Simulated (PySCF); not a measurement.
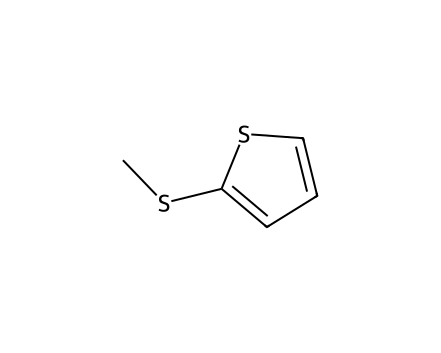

Source: calculation with PySCF.

### Give its SMILES.

CSc1cccs1

### Give the formula, hydrogens included.

C5H6S2.

### An optimisation with PBE0-D3(BJ)/def2-SVP gave a structure of which point group?

Cs. Other conformers may differ.

Cost: the PBE0-D3(BJ)/def2-SVP geometry optimisation behind this (13 atoms in its input) took 50 s of wall time on one thread (processor not recorded).
